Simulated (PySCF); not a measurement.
**Run report: C$_{3}$H$_{14}$BCl$_{2}$NSi$_{2}$, geometry relaxation**

C$_{3}$H$_{14}$BCl$_{2}$NSi$_{2}$, SMILES C[N+](C)(C)[B-](Cl)(Cl)[SiH2][SiH3], computed with PBE0-D3(BJ)/ma-def2-SVP geometry optimisation, gas phase (PySCF 2.14.0).

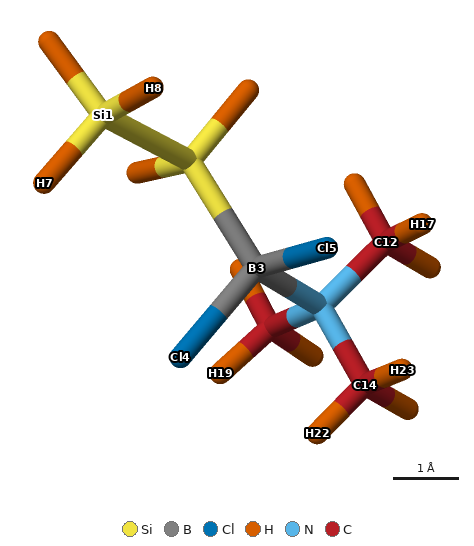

The input geometry (stick view, seen at a tilt; atoms are numbered from 1 in the order of the input).

## Input file
```
{"job": {"xc": "PBE0", "basis": "ma-def2-SVP", "d3": "d3bj", "grid": 1, "kind": "geom"}, "charge": 0, "multiplicity": 1}
Si    -1.790036    -0.338691     0.271469
Si     0.149639     0.803530    -0.254825
B      1.792524    -0.314386    -0.061690
Cl     1.690962    -1.793240    -1.192546
Cl     1.951588    -0.907887     1.698162
H     -2.986446     0.463278     0.001202
H     -1.931430    -1.574404    -0.502174
H     -1.849434    -0.713738     1.686341
H      0.039267     1.365927    -1.620511
H      0.242093     2.039092     0.557846
N      3.239780     0.402623    -0.413097
C      3.451345     1.557007     0.468964
C      3.245030     0.862410    -1.807495
C      4.353997    -0.540730    -0.225947
H      4.418340     2.017112     0.261897
H      2.662403     2.288604     0.312403
H      3.418922     1.228037     1.505417
H      4.214554     1.295176    -2.057434
H      3.042555     0.019105    -2.464218
H      2.467724     1.608992    -1.950843
H      5.303473    -0.053508    -0.449151
H      4.216632    -1.394833    -0.885185
H      4.356475    -0.893967     0.802848
```

The first line tells a small driver script what to run in PySCF; the rest is the geometry in Å.

Hardware: 1 CPU thread, shared host.

Launch command:
```bash
OMP_NUM_THREADS=1 python <driver script> task.json out
```

## Output
```
step   0  E = -1700.45320661  max force = 0.014093
step   1  E = -1700.45808037  max force = 0.001549
step   2  E = -1700.45813881  max force = 0.000290
step   3  E = -1700.45814425  max force = 0.000292
optimisation converged
```

## Trajectory as extended XYZ (Å, eV, eV/Å), 4 frames, from step=0 to step=3
```
23
Properties=species:S:1:pos:R:3:forces:R:3 step=0 energy=-46271.68861
Si   -1.7900   -0.3387    0.2715    0.0705  -0.0792   0.0156
Si    0.1496    0.8035   -0.2548    0.0639   0.3709  -0.1127
B     1.7925   -0.3144   -0.0617    0.7247  -0.7037   0.1398
Cl    1.6910   -1.7932   -1.1925   -0.2327  -0.0672  -0.0853
Cl    1.9516   -0.9079    1.6982   -0.2225  -0.0027   0.1504
H    -2.9865    0.4633    0.0012   -0.4269   0.4547  -0.1566
H    -1.9314   -1.5744   -0.5022    0.0552  -0.4706  -0.3815
H    -1.8494   -0.7137    1.6863    0.0978  -0.0893   0.5958
H     0.0393    1.3659   -1.6205   -0.1415   0.0188  -0.4949
H     0.2421    2.0391    0.5578   -0.0709   0.2908   0.4054
N     3.2398    0.4026   -0.4131   -0.1192   0.0130   0.0151
C     3.4514    1.5570    0.4690   -0.0299   0.1631   0.1905
C     3.2450    0.8624   -1.8075   -0.0762   0.0265  -0.2256
C     4.3540   -0.5407   -0.2260    0.1373  -0.2325   0.0586
H     4.4183    2.0171    0.2619    0.2812   0.0974  -0.1300
H     2.6624    2.2886    0.3124   -0.2653   0.2096  -0.0602
H     3.4189    1.2280    1.5054   -0.0047  -0.0966   0.2659
H     4.2146    1.2952   -2.0574    0.2919   0.1386   0.0069
H     3.0426    0.0191   -2.4642   -0.0474  -0.2284  -0.1646
H     2.4677    1.6090   -1.9508   -0.2604   0.2249  -0.0251
H     5.3035   -0.0535   -0.4491    0.2247   0.2501  -0.0944
H     4.2166   -1.3948   -0.8852   -0.0458  -0.2118  -0.1784
H     4.3565   -0.8940    0.8028   -0.0038  -0.0763   0.2654
23
Properties=species:S:1:pos:R:3:forces:R:3 step=1 energy=-46271.82124
Si   -1.7672   -0.3337    0.2438   -0.0013   0.0428  -0.0107
Si    0.1608    0.8795   -0.3026    0.0797  -0.0377   0.0051
B     1.7944   -0.3331   -0.0642   -0.0536   0.0478   0.0070
Cl    1.6119   -1.7897   -1.2082    0.0323   0.0024   0.0031
Cl    1.8424   -0.9070    1.7067    0.0298   0.0058  -0.0284
H    -2.9780    0.5068   -0.0308   -0.0031  -0.0403   0.0181
H    -1.8566   -1.5806   -0.5762   -0.0075   0.0174   0.0083
H    -1.7633   -0.7002    1.6938   -0.0072   0.0034  -0.0218
H     0.0139    1.3826   -1.7149   -0.0183   0.0142   0.0283
H     0.2109    2.1018    0.5767   -0.0306  -0.0012  -0.0310
N     3.2447    0.3807   -0.3961   -0.0654  -0.0488   0.0150
C     3.4460    1.5439    0.4984    0.0202   0.0206   0.0081
C     3.2525    0.8543   -1.7995    0.0267   0.0130  -0.0225
C     4.3646   -0.5728   -0.2039    0.0320   0.0262  -0.0109
H     4.4139    2.0138    0.2705   -0.0069  -0.0012   0.0003
H     2.6369    2.2674    0.3438   -0.0127  -0.0065   0.0011
H     3.4261    1.2042    1.5395    0.0031  -0.0029   0.0166
H     4.2265    1.3138   -2.0230   -0.0076   0.0011   0.0080
H     3.0738    0.0035   -2.4659    0.0029  -0.0085  -0.0145
H     2.4535    1.5919   -1.9402   -0.0121  -0.0063   0.0036
H     5.3134   -0.0650   -0.4319   -0.0068  -0.0210   0.0084
H     4.2214   -1.4294   -0.8713    0.0024  -0.0155  -0.0139
H     4.3599   -0.9226    0.8341    0.0039  -0.0050   0.0228
23
Properties=species:S:1:pos:R:3:forces:R:3 step=2 energy=-46271.82283
Si   -1.7739   -0.3273    0.2263   -0.0011  -0.0140   0.0035
Si    0.1632    0.8727   -0.3176   -0.0149   0.0137  -0.0039
B     1.7958   -0.3363   -0.0693    0.0003  -0.0047   0.0009
Cl    1.6312   -1.7925   -1.2177    0.0015   0.0100   0.0043
Cl    1.8407   -0.9138    1.6990    0.0005   0.0003  -0.0045
H    -2.9933    0.5025   -0.0373    0.0107   0.0027  -0.0002
H    -1.8690   -1.5718   -0.5961   -0.0011   0.0040   0.0059
H    -1.7693   -0.6991    1.6745    0.0017  -0.0040  -0.0093
H     0.0110    1.3774   -1.7280    0.0052  -0.0025   0.0056
H     0.1968    2.1024    0.5513    0.0009  -0.0036  -0.0067
N     3.2460    0.3786   -0.3895    0.0018   0.0011  -0.0020
C     3.4396    1.5412    0.5097   -0.0006   0.0004   0.0027
C     3.2627    0.8573   -1.7923    0.0022  -0.0010  -0.0021
C     4.3696   -0.5714   -0.1929   -0.0069  -0.0070   0.0036
H     4.4028    2.0198    0.2811   -0.0029   0.0026   0.0009
H     2.6228    2.2572    0.3590    0.0000  -0.0044   0.0026
H     3.4248    1.1979    1.5503    0.0007  -0.0006  -0.0042
H     4.2330    1.3296   -2.0036   -0.0037   0.0032   0.0040
H     3.1007    0.0069   -2.4642    0.0042   0.0027   0.0012
H     2.4551    1.5851   -1.9372    0.0003  -0.0056  -0.0024
H     5.3179   -0.0617   -0.4161   -0.0001   0.0006   0.0020
H     4.2323   -1.4286   -0.8619    0.0022   0.0040   0.0024
H     4.3619   -0.9220    0.8455   -0.0010   0.0020  -0.0043
23
Properties=species:S:1:pos:R:3:forces:R:3 step=3 energy=-46271.82297
Si   -1.7703   -0.3455    0.2095   -0.0002  -0.0038   0.0017
Si    0.1595    0.8663   -0.3341   -0.0134   0.0032  -0.0007
B     1.7954   -0.3355   -0.0760    0.0136   0.0019   0.0063
Cl    1.6457   -1.7879   -1.2294   -0.0057  -0.0065  -0.0077
Cl    1.8306   -0.9177    1.6908   -0.0046  -0.0017   0.0028
H    -2.9912    0.4831   -0.0475   -0.0020   0.0035  -0.0007
H    -1.8653   -1.5873   -0.6160    0.0022  -0.0004  -0.0040
H    -1.7607   -0.7242    1.6553    0.0021  -0.0014   0.0017
H     0.0091    1.3666   -1.7457    0.0045  -0.0055  -0.0061
H     0.1825    2.1001    0.5284    0.0013  -0.0006   0.0059
N     3.2456    0.3843   -0.3825    0.0150   0.0093  -0.0039
C     3.4287    1.5447    0.5220   -0.0064  -0.0059  -0.0012
C     3.2719    0.8675   -1.7837   -0.0033  -0.0042   0.0053
C     4.3708   -0.5628   -0.1800   -0.0072  -0.0037   0.0027
H     4.3883    2.0320    0.2968    0.0003   0.0029   0.0020
H     2.6061    2.2544    0.3728    0.0009  -0.0008   0.0009
H     3.4149    1.1971    1.5610   -0.0011  -0.0005  -0.0043
H     4.2391    1.3509   -1.9832   -0.0007   0.0026   0.0016
H     3.1259    0.0177   -2.4600    0.0031   0.0028   0.0025
H     2.4578    1.5867   -1.9346    0.0010  -0.0014  -0.0032
H     5.3192   -0.0503   -0.3957    0.0015   0.0044   0.0010
H     4.2408   -1.4193   -0.8514    0.0013   0.0045   0.0027
H     4.3574   -0.9152    0.8579   -0.0025   0.0013  -0.0053
```

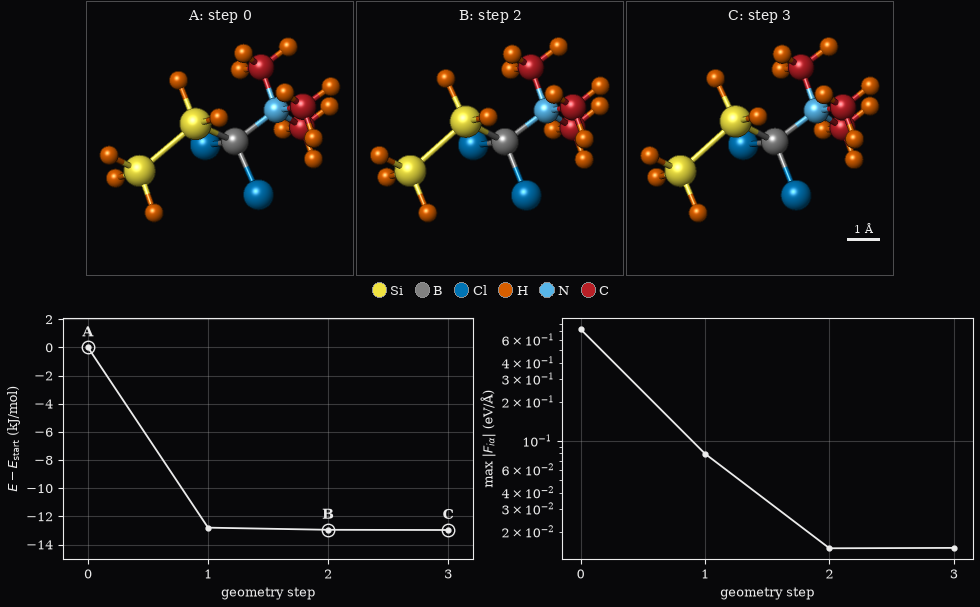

Frames of the relaxation (ball-and-stick view, seen at an oblique angle) above the curves, on which the letters mark them (steps are counted from 0).

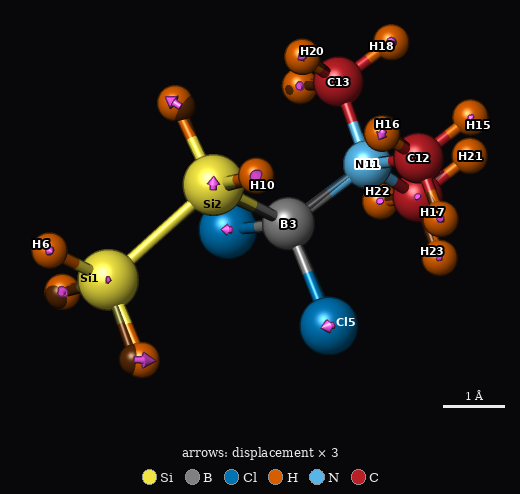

Start (faint) and end (solid) with the displacements as pink arrows, magnified 3 times (ball-and-stick view, seen at an oblique angle). The two geometries are laid on each other by the best rigid fit. Over 3 geometry steps the energy falls by 13.0 kJ/mol. Largest force component: 0.72 eV/Å at the start, 0.015 eV/Å at the end. The largest move after the best rigid fit is that of H8, 0.13 Å. By element the largest moves are H 0.13 Å, Cl 0.09 Å, Si 0.08 Å, C 0.03 Å, B 0.02 Å, N 0.02 Å. Among the contacts that change: Si2–B3 1.997 → 2.046 Å, Si1–H6 1.465 → 1.498 Å, Si1–Si2 2.312 → 2.343 Å, Si1–H7 1.465 → 1.494 Å. Among the angles that change: H9–Si2–H10 101.2° → 105.4°, Si1–Si2–B3 113.1° → 109.0°, Si2–B3–N11 117.2° → 115.1°. (Atoms are counted from 1 in the order of the input.)

## Summary

```json
{"quantity": "outcome", "value": "converged"}
{"quantity": "total energy", "value": "−1700.458144 hartree"}
{"quantity": "dipole moment", "value": "7.08 D"}
{"quantity": "point group", "value": "C1"}
{"quantity": "wall time", "value": "2.9 min"}
{"quantity": "peak memory", "value": "1.5 GiB"}
```

Hardware: one thread of Arm Neoverse V1. The machine was shared with other jobs.
